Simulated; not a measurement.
# Molecular dynamics, with input and output: C2H8AlF (part 3 of 4)

Continued. System: C2H8AlF. Method: RKS PBE0/6-31G*. It belongs to a series of runs on one base structure; here: dynamics from the highest image of the converged band.

Geometry of the input (Å):
```
Al 0.0023  -0.2456  -0.0893
F  -0.0027  -0.5942  1.5430
C  1.7513  -0.1128  -0.9494
H  2.1644  -1.1117  -1.1436
H  1.7061  0.4101  -1.9116
H  2.4761  0.4080  -0.3129
C  -1.7463  -0.0846  -0.9458
H  -2.3184  -1.0160  -0.8491
H  -2.3480  0.7002  -0.4706
H  -1.6738  0.1508  -2.0136
H  0.0738  2.5250  0.8676
H  0.0611  2.0538  1.4451
```

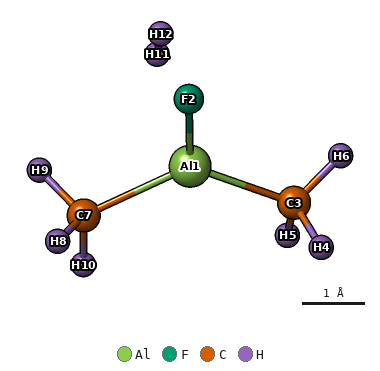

Fig. 1: The geometry at step 65 of the log (ball-and-stick view, seen at a tilt; atoms are numbered from 1 in the order of the input).

### Trajectory as extended XYZ, continued
```
12
Properties=species:S:1:pos:R:3:forces:R:3 step=11 time_fs=5.5 energy=-11510.89896 temperature=61.7
Al    0.0119   -0.2318   -0.0819   -0.1323   0.0068  -0.3049
F    -0.0153   -0.5986    1.5340    0.0315  -0.0652   0.3520
C     1.7443   -0.1235   -0.9530    0.3256   0.0276  -0.2221
H     2.1838   -1.1014   -1.1909   -0.1092  -0.0913   0.1505
H     1.6933    0.4002   -1.9164   -0.0508   0.1185   0.0775
H     2.4817    0.3932   -0.3249   -0.0304   0.0222  -0.0331
C    -1.7315   -0.0774   -0.9376   -0.4495  -0.2240   0.0972
H    -2.2833   -1.0195   -0.8012    0.1298  -0.1264  -0.0103
H    -2.3954    0.6596   -0.4590    0.2513   0.1304  -0.1802
H    -1.7028    0.0932   -2.0201    0.0277   0.1913   0.0756
H     0.0318    2.4628    0.8099   -0.0118  -0.7160   0.9368
H     0.0219    1.9870    1.4313    0.0181   0.7262  -0.9391
12
Properties=species:S:1:pos:R:3:forces:R:3 step=16 time_fs=8.0 energy=-11510.90593 temperature=66.6
Al    0.0158   -0.2255   -0.0795   -0.1645   0.0212  -0.3782
F    -0.0209   -0.6008    1.5313    0.0430  -0.0837   0.4378
C     1.7428   -0.1288   -0.9561    0.4972   0.3167  -0.2382
H     2.1835   -1.1036   -1.1999   -0.1043  -0.1015   0.1271
H     1.6829    0.4088   -1.9186   -0.0235  -0.0141   0.2402
H     2.4880    0.3927   -0.3275   -0.1880  -0.1039  -0.1680
C    -1.7273   -0.0776   -0.9337   -0.5812   0.3174   0.1630
H    -2.2515   -1.0237   -0.7813   -0.0656  -0.3268   0.0204
H    -2.4094    0.6669   -0.4590    0.5209  -0.2101  -0.3316
H    -1.7137    0.0829   -2.0197    0.0567   0.1636   0.1277
H     0.0126    2.4147    0.8107    0.0103   0.3149  -0.4123
H     0.0047    1.9774    1.3980   -0.0009  -0.2937   0.4122
12
Properties=species:S:1:pos:R:3:forces:R:3 step=22 time_fs=11.0 energy=-11510.91903 temperature=76.5
Al    0.0201   -0.2180   -0.0777   -0.1784   0.0318  -0.4057
F    -0.0274   -0.6038    1.5300    0.0576  -0.0947   0.4660
C     1.7441   -0.1334   -0.9612    0.2476   0.1352  -0.1033
H     2.1748   -1.1137   -1.2012   -0.0931  -0.0376   0.0511
H     1.6686    0.4189   -1.9055    0.0021  -0.0003  -0.0311
H     2.4837    0.3855   -0.3414    0.0501   0.0117   0.0379
C    -1.7257   -0.0765   -0.9280   -0.1635  -0.3783  -0.0426
H    -2.2169   -1.0497   -0.7566   -0.0288   0.0856  -0.0588
H    -2.3910    0.6641   -0.4806   -0.0098   0.1618   0.1027
H    -1.7220    0.0826   -2.0107    0.1029   0.0540  -0.0171
H    -0.0097    2.3785    0.7828    0.0081   0.0820  -0.0958
H    -0.0159    1.9461    1.3867    0.0053  -0.0512   0.0967
12
Properties=species:S:1:pos:R:3:forces:R:3 step=27 time_fs=13.5 energy=-11510.88248 temperature=49.0
Al    0.0232   -0.2116   -0.0771   -0.1736   0.0315  -0.3478
F    -0.0327   -0.6067    1.5304    0.0730  -0.0877   0.4176
C     1.7467   -0.1364   -0.9661   -0.0011  -0.0072   0.0583
H     2.1616   -1.1249   -1.1987   -0.0583   0.0154  -0.0285
H     1.6568    0.4270   -1.8953    0.0327   0.0118  -0.2619
H     2.4821    0.3796   -0.3516    0.2360   0.0905   0.1842
C    -1.7254   -0.0773   -0.9235    0.1911  -0.7595  -0.1825
H    -2.1907   -1.0681   -0.7395   -0.0699   0.3578  -0.1172
H    -2.3733    0.6699   -0.4942   -0.3656   0.3589   0.3834
H    -1.7225    0.0864   -2.0035    0.1183  -0.0477  -0.1070
H    -0.0277    2.3582    0.7478    0.0020  -0.6269   0.9252
H    -0.0328    1.9122    1.3892    0.0153   0.6631  -0.9237
12
Properties=species:S:1:pos:R:3:forces:R:3 step=32 time_fs=16.0 energy=-11510.89006 temperature=54.5
Al    0.0259   -0.2052   -0.0773   -0.1586  -0.0167  -0.1996
F    -0.0377   -0.6098    1.5322    0.0944  -0.0538   0.2918
C     1.7493   -0.1392   -0.9708    0.0299   0.2879   0.1545
H     2.1450   -1.1354   -1.1978    0.0006   0.0256  -0.0887
H     1.6472    0.4349   -1.8988    0.1025  -0.1379  -0.1221
H     2.4927    0.3778   -0.3526    0.0696  -0.0619   0.0094
C    -1.7244   -0.0813   -0.9197    0.0469   0.1058  -0.0765
H    -2.1697   -1.0679   -0.7288   -0.3037   0.1195  -0.0765
H    -2.3734    0.6928   -0.4879    0.0122  -0.2135   0.1203
H    -1.7161    0.0874   -2.0018    0.0862  -0.1042  -0.0175
H    -0.0455    2.3106    0.7531    0.0153   0.5640  -0.7981
H    -0.0489    1.9076    1.3514    0.0046  -0.5147   0.8029
12
Properties=species:S:1:pos:R:3:forces:R:3 step=38 time_fs=19.0 energy=-11510.89199 temperature=55.8
Al    0.0287   -0.1975   -0.0781   -0.1499  -0.0910   0.0199
F    -0.0433   -0.6138    1.5355    0.1277  -0.0046   0.1153
C     1.7528   -0.1406   -0.9754    0.0878   0.4866   0.1434
H     2.1252   -1.1458   -1.2034    0.0374   0.0485  -0.0849
H     1.6440    0.4332   -1.9110    0.1639  -0.2354   0.0894
H     2.5098    0.3702   -0.3542   -0.1087  -0.1884  -0.1851
C    -1.7228   -0.0852   -0.9157   -0.0325   0.6909  -0.0149
H    -2.1689   -1.0602   -0.7217   -0.4231  -0.1582  -0.0317
H    -2.3717    0.7030   -0.4720    0.2674  -0.5211  -0.1323
H    -1.7022    0.0810   -2.0005    0.0049  -0.0821   0.0765
H    -0.0657    2.2851    0.7153    0.0124  -0.1594   0.2962
H    -0.0677    1.8746    1.3507    0.0126   0.2142  -0.2919
12
Properties=species:S:1:pos:R:3:forces:R:3 step=43 time_fs=21.5 energy=-11510.89494 temperature=58.3
Al    0.0307   -0.1914   -0.0788   -0.1518  -0.2054   0.1951
F    -0.0475   -0.6171    1.5387    0.1605   0.0465  -0.0366
C     1.7560   -0.1393   -0.9784   -0.0931   0.1403   0.0883
H     2.1109   -1.1514   -1.2135    0.0209   0.0703  -0.0172
H     1.6516    0.4176   -1.9175    0.1374  -0.0588  -0.0388
H     2.5190    0.3530   -0.3657    0.0797  -0.0380  -0.0478
C    -1.7217   -0.0853   -0.9125    0.1421  -0.2074  -0.0835
H    -2.1940   -1.0608   -0.7186   -0.1398   0.1285  -0.0978
H    -2.3561    0.6816   -0.4650   -0.1230   0.0637   0.0487
H    -1.6899    0.0703   -1.9954   -0.0610   0.0019  -0.0146
H    -0.0817    2.2632    0.6885    0.0138  -0.4683   0.8045
H    -0.0827    1.8512    1.3456    0.0143   0.5269  -0.8003
12
Properties=species:S:1:pos:R:3:forces:R:3 step=49 time_fs=24.5 energy=-11510.87773 temperature=45.5
Al    0.0326   -0.1846   -0.0790   -0.1430  -0.3623   0.3781
F    -0.0519   -0.6209    1.5424    0.2008   0.1108  -0.2092
C     1.7592   -0.1369   -0.9815   -0.2222  -0.1526   0.0147
H     2.0952   -1.1533   -1.2265    0.0030  -0.0042   0.0712
H     1.6711    0.3957   -1.9292    0.0707   0.1591  -0.1582
H     2.5373    0.3302   -0.3823    0.2345   0.1121   0.0953
C    -1.7193   -0.0870   -0.9093    0.0947  -0.7853  -0.1033
H    -2.2336   -1.0513   -0.7224    0.1561   0.2443  -0.1130
H    -2.3478    0.6631   -0.4523   -0.3098   0.4868   0.1036
H    -1.6802    0.0583   -1.9909   -0.1137   0.1199  -0.0853
H    -0.0997    2.2166    0.6932    0.0150   0.7514  -1.1656
H    -0.0995    1.8482    1.3030    0.0139  -0.6799   1.1717
12
Properties=species:S:1:pos:R:3:forces:R:3 step=54 time_fs=27.0 energy=-11510.89025 temperature=54.6
Al    0.0339   -0.1798   -0.0782   -0.1253  -0.3937   0.4637
F    -0.0549   -0.6237    1.5447    0.2281   0.1383  -0.2888
C     1.7609   -0.1355   -0.9840    0.0479   0.0565  -0.0770
H     2.0825   -1.1549   -1.2331   -0.0012  -0.0816   0.1088
H     1.6923    0.3860   -1.9474    0.0276   0.1145   0.0826
H     2.5657    0.3170   -0.3916   -0.0428   0.0017  -0.0574
C    -1.7170   -0.0921   -0.9071   -0.3455   0.0716   0.0320
H    -2.2589   -1.0297   -0.7325    0.0830  -0.1404  -0.0138
H    -2.3578    0.6746   -0.4369    0.2121  -0.0063  -0.2770
H    -1.6792    0.0555   -1.9917   -0.1177   0.1695   0.0224
H    -0.1138    2.2086    0.6511    0.0190  -0.3192   0.6254
H    -0.1126    1.8196    1.3139    0.0148   0.3892  -0.6209
12
Properties=species:S:1:pos:R:3:forces:R:3 step=59 time_fs=29.5 energy=-11510.87741 temperature=44.7
Al    0.0348   -0.1759   -0.0765   -0.1030  -0.4121   0.4661
F    -0.0571   -0.6261    1.5462    0.2491   0.1538  -0.3270
C     1.7627   -0.1339   -0.9869    0.2879   0.1587  -0.1590
H     2.0695   -1.1607   -1.2333   -0.0295  -0.0493   0.1178
H     1.7151    0.3830   -1.9610   -0.0323   0.0296   0.2662
H     2.5918    0.3042   -0.4039   -0.2587  -0.0754  -0.1259
C    -1.7163   -0.0970   -0.9048   -0.5071   0.5891  -0.0503
H    -2.2792   -1.0157   -0.7435    0.0073  -0.3670   0.0651
H    -2.3570    0.6873   -0.4365    0.4174  -0.2453  -0.3711
H    -1.6850    0.0625   -1.9914   -0.0671   0.1423   0.1116
H    -0.1267    2.1886    0.6346    0.0209  -0.2802   0.5783
H    -0.1249    1.8071    1.2996    0.0152   0.3558  -0.5718
12
Properties=species:S:1:pos:R:3:forces:R:3 step=65 time_fs=32.5 energy=-11510.86991 temperature=39.1
Al    0.0357   -0.1725   -0.0730   -0.0692  -0.4253   0.3407
F    -0.0588   -0.6282    1.5466    0.2636   0.1521  -0.3067
C     1.7666   -0.1312   -0.9913    0.0951  -0.1513  -0.0711
H     2.0514   -1.1709   -1.2247   -0.0586   0.0446   0.0701
H     1.7393    0.3827   -1.9593   -0.1193   0.0788   0.0279
H     2.6058    0.2844   -0.4258   -0.0421   0.0578   0.1354
C    -1.7185   -0.0998   -0.9026   -0.2656  -0.1321  -0.3449
H    -2.3004   -1.0229   -0.7523    0.2169   0.0230   0.0417
H    -2.3286    0.6888   -0.4606   -0.0947   0.2336   0.1079
H    -1.6965    0.0813   -1.9836    0.0390   0.0281  -0.0137
H    -0.1407    2.1561    0.6363    0.0155   0.6524  -1.0599
H    -0.1383    1.8067    1.2613    0.0195  -0.5617   1.0726
12
Properties=species:S:1:pos:R:3:forces:R:3 step=70 time_fs=35.0 energy=-11510.85963 temperature=31.2
Al    0.0362   -0.1706   -0.0693   -0.0485  -0.3494   0.1470
F    -0.0593   -0.6295    1.5458    0.2643   0.1210  -0.2101
C     1.7705   -0.1297   -0.9953   -0.1368  -0.2702   0.1347
H     2.0329   -1.1772   -1.2129   -0.0198   0.0263  -0.0300
H     1.7522    0.3872   -1.9548   -0.1525   0.1002  -0.1841
H     2.6134    0.2708   -0.4367    0.1122   0.1325   0.2905
C    -1.7219   -0.1024   -0.9025   -0.0597  -0.3323  -0.4152
H    -2.3057   -1.0300   -0.7567    0.2302   0.2227   0.0330
H    -2.3079    0.7016   -0.4764   -0.3335   0.3426   0.3553
H    -1.7041    0.0992   -1.9775    0.1056  -0.0851  -0.1389
H    -0.1511    2.1578    0.5934    0.0260  -0.4178   0.8668
H    -0.1483    1.7834    1.2746    0.0125   0.5095  -0.8491
12
Properties=species:S:1:pos:R:3:forces:R:3 step=76 time_fs=38.0 energy=-11510.86789 temperature=37.0
Al    0.0367   -0.1695   -0.0645   -0.0517  -0.2753  -0.1069
F    -0.0587   -0.6306    1.5441    0.2579   0.0803  -0.0741
C     1.7744   -0.1292   -0.9993   -0.0452   0.0732   0.2992
H     2.0097   -1.1833   -1.2017    0.0654  -0.0233  -0.1387
H     1.7561    0.3987   -1.9609   -0.1146  -0.0839   0.0293
H     2.6278    0.2633   -0.4297   -0.1659  -0.0100   0.0700
C    -1.7266   -0.1067   -0.9049   -0.0408   0.8183  -0.2049
H    -2.2970   -1.0249   -0.7587   -0.1089  -0.0855   0.0867
H    -2.3039    0.7358   -0.4718    0.0598  -0.4201   0.0542
H    -1.7052    0.1137   -1.9796    0.1037  -0.1807  -0.0420
H    -0.1618    2.1376    0.5912    0.0226   0.1666  -0.1899
H    -0.1592    1.7852    1.2427    0.0177  -0.0597   0.2170
12
Properties=species:S:1:pos:R:3:forces:R:3 step=81 time_fs=40.5 energy=-11510.85018 temperature=23.7
Al    0.0370   -0.1691   -0.0606   -0.0721  -0.2308  -0.3243
F    -0.0574   -0.6312    1.5424    0.2472   0.0444   0.0578
C     1.7773   -0.1287   -1.0010   -0.0802   0.1284   0.3393
H     1.9942   -1.1891   -1.2008    0.1064   0.0538  -0.1528
H     1.7518    0.4039   -1.9654   -0.0524  -0.1675   0.1900
H     2.6310    0.2574   -0.4180   -0.2671  -0.0706  -0.0859
C    -1.7306   -0.1064   -0.9082    0.1107   1.0275  -0.1008
H    -2.2946   -1.0238   -0.7552   -0.1935  -0.1549   0.0696
H    -2.3000    0.7424   -0.4622    0.1137  -0.5612  -0.0787
H    -1.6994    0.1145   -1.9847    0.0455  -0.1853   0.0519
H    -0.1691    2.1273    0.5845    0.0213   0.4891  -0.7923
H    -0.1672    1.7870    1.2227    0.0204  -0.3729   0.8263
12
Properties=species:S:1:pos:R:3:forces:R:3 step=86 time_fs=43.0 energy=-11510.84921 temperature=23.2
Al    0.0371   -0.1694   -0.0576   -0.1003  -0.1918  -0.5221
F    -0.0552   -0.6316    1.5409    0.2323   0.0088   0.1947
C     1.7796   -0.1276   -1.0010   -0.4283  -0.2093   0.3753
H     1.9849   -1.1917   -1.2086    0.1208   0.1348  -0.1065
H     1.7442    0.4003   -1.9602   -0.0028  -0.0216   0.0340
H     2.6201    0.2481   -0.4101    0.0027   0.0393   0.0052
C    -1.7340   -0.1016   -0.9120    0.3539   0.0144  -0.0586
H    -2.3018   -1.0298   -0.7481    0.0578   0.1661  -0.0373
H    -2.2914    0.7194   -0.4557   -0.2515   0.0461   0.0907
H    -1.6910    0.1046   -1.9875   -0.0298  -0.1008  -0.0148
H    -0.1751    2.1386    0.5450    0.0271  -0.4718   1.0155
H    -0.1739    1.7741    1.2376    0.0182   0.5858  -0.9761
12
Properties=species:S:1:pos:R:3:forces:R:3 step=92 time_fs=46.0 energy=-11510.86004 temperature=31.1
Al    0.0370   -0.1702   -0.0554   -0.1484  -0.2146  -0.6364
F    -0.0517   -0.6321    1.5398    0.2140  -0.0046   0.2744
C     1.7795   -0.1278   -0.9985   -0.6802  -0.3734   0.3916
H     1.9834   -1.1854   -1.2261    0.1373   0.0365  -0.0353
H     1.7349    0.3956   -1.9523    0.0329   0.1769  -0.1230
H     2.6083    0.2406   -0.3997    0.2164   0.1297   0.0719
C    -1.7358   -0.0958   -0.9168    0.4643  -0.4998   0.1335
H    -2.3059   -1.0250   -0.7424    0.1824   0.1725  -0.0899
H    -2.3009    0.6966   -0.4412   -0.3543   0.3987   0.0510
H    -1.6836    0.0859   -1.9925   -0.1093   0.0569  -0.0810
H    -0.1803    2.1274    0.5542    0.0234   0.3666  -0.5839
H    -0.1806    1.7926    1.2019    0.0215  -0.2452   0.6271
12
Properties=species:S:1:pos:R:3:forces:R:3 step=97 time_fs=48.5 energy=-11510.86911 temperature=38.0
Al    0.0365   -0.1714   -0.0551   -0.1962  -0.2030  -0.6230
F    -0.0480   -0.6325    1.5399    0.1960  -0.0048   0.2851
C     1.7759   -0.1299   -0.9943   -0.4075  -0.0833   0.2809
H     1.9910   -1.1773   -1.2433    0.1357  -0.0684   0.0127
H     1.7292    0.4016   -1.9517    0.0502   0.1217   0.1025
H     2.6102    0.2417   -0.3876   -0.0284   0.0220  -0.1241
C    -1.7348   -0.0931   -0.9202    0.2010   0.2675   0.3931
H    -2.2989   -1.0112   -0.7431    0.0056  -0.2286  -0.0284
H    -2.3295    0.6996   -0.4272    0.1322  -0.0848  -0.3768
H    -1.6842    0.0731   -2.0010   -0.1378   0.1445   0.0343
H    -0.1830    2.1327    0.5413    0.0244   0.2780  -0.4255
H    -0.1848    1.8011    1.1956    0.0249  -0.1608   0.4691
12
Properties=species:S:1:pos:R:3:forces:R:3 step=103 time_fs=51.5 energy=-11510.86368 temperature=34.4
Al    0.0353   -0.1734   -0.0566   -0.2411  -0.1881  -0.4985
F    -0.0427   -0.6331    1.5412    0.1713   0.0104   0.2281
C     1.7691   -0.1329   -0.9876   -0.0565   0.0253   0.0314
H     2.0102   -1.1716   -1.2626    0.0525   0.0252   0.0792
H     1.7261    0.4175   -1.9422    0.0208   0.0190   0.2682
H     2.6097    0.2446   -0.3827   -0.1880  -0.0489  -0.1743
C    -1.7324   -0.0884   -0.9218   -0.0371   0.3541   0.2969
H    -2.2894   -1.0114   -0.7461    0.0078  -0.2551  -0.0065
H    -2.3539    0.6975   -0.4386    0.2962  -0.1891  -0.4073
H    -1.6952    0.0689   -2.0080   -0.0808   0.1437   0.1404
H    -0.1844    2.1529    0.5087    0.0196  -0.4320   0.9847
H    -0.1876    1.8068    1.2085    0.0353   0.5355  -0.9424
12
Properties=species:S:1:pos:R:3:forces:R:3 step=108 time_fs=54.0 energy=-11510.88568 temperature=51.2
Al    0.0338   -0.1756   -0.0591   -0.2605  -0.2331  -0.3190
F    -0.0378   -0.6335    1.5430    0.1498   0.0450   0.1115
C     1.7628   -0.1353   -0.9816   -0.0299  -0.1603  -0.0852
H     2.0299   -1.1657   -1.2739   -0.0446   0.1008   0.0975
H     1.7247    0.4331   -1.9187   -0.0444   0.0713   0.0389
H     2.5989    0.2446   -0.3887    0.0218   0.0429   0.0867
C    -1.7305   -0.0828   -0.9215    0.0316  -0.4768  -0.0135
H    -2.2803   -1.0269   -0.7493    0.1992   0.1408  -0.0443
H    -2.3576    0.6859   -0.4729   -0.1131   0.2924   0.0599
H    -1.7097    0.0746   -2.0058    0.0382   0.0756   0.0267
H    -0.1842    2.1504    0.5278    0.0267   0.5103  -0.9408
H    -0.1879    1.8376    1.1759    0.0253  -0.4089   0.9813
12
Properties=species:S:1:pos:R:3:forces:R:3 step=114 time_fs=57.0 energy=-11510.89610 temperature=59.0
Al    0.0311   -0.1789   -0.0629   -0.2641  -0.2177  -0.0635
F    -0.0312   -0.6337    1.5457    0.1188   0.0773  -0.0311
C     1.7552   -0.1392   -0.9750    0.0779  -0.0302  -0.0500
H     2.0502   -1.1524   -1.2806   -0.0764  -0.0387   0.0114
H     1.7195    0.4575   -1.8887   -0.0965   0.0769  -0.1817
H     2.5876    0.2481   -0.3885    0.0950   0.0716   0.2646
C    -1.7279   -0.0789   -0.9212    0.0013  -0.4293  -0.1730
H    -2.2556   -1.0357   -0.7562    0.0835   0.1751  -0.0060
H    -2.3701    0.6932   -0.5092   -0.1746   0.2597   0.3093
H    -1.7233    0.0868   -2.0020    0.1802  -0.0313  -0.1175
H    -0.1819    2.1758    0.5008    0.0190  -0.1511   0.4319
H    -0.1860    1.8543    1.1897    0.0359   0.2377  -0.3945
12
Properties=species:S:1:pos:R:3:forces:R:3 step=119 time_fs=59.5 energy=-11510.88145 temperature=47.9
Al    0.0283   -0.1822   -0.0663   -0.2493  -0.2058   0.1556
F    -0.0252   -0.6337    1.5478    0.0917   0.1037  -0.1460
C     1.7493   -0.1426   -0.9698    0.3839   0.4025  -0.0469
H     2.0623   -1.1430   -1.2850   -0.0646  -0.1286  -0.0598
H     1.7092    0.4820   -1.8734   -0.0716  -0.1111  -0.0295
H     2.5830    0.2549   -0.3727   -0.1668  -0.0629   0.1060
C    -1.7258   -0.0778   -0.9219   -0.2668   0.5456  -0.1759
H    -2.2296   -1.0329   -0.7623   -0.2195  -0.1556   0.0675
H    -2.3901    0.7146   -0.5212    0.2787  -0.3629   0.1217
H    -1.7236    0.0954   -2.0051    0.2281  -0.1004  -0.0270
H    -0.1787    2.1955    0.4890    0.0172  -0.3244   0.8153
H    -0.1822    1.8753    1.1932    0.0391   0.4000  -0.7811
```

The PBE0/6-31G* dynamics run behind this (12 atoms in its input) needed 12 min (wall time) on one thread of Arm Neoverse V1, with a peak memory of 0.16 GiB. Launch command: `dft run input.yaml --threads 1 --pin off --max-ram 2048MiB --backend cpu --events-out ev --progress --plain --runs-dir out`. The host was shared with other jobs. The program was a development build.
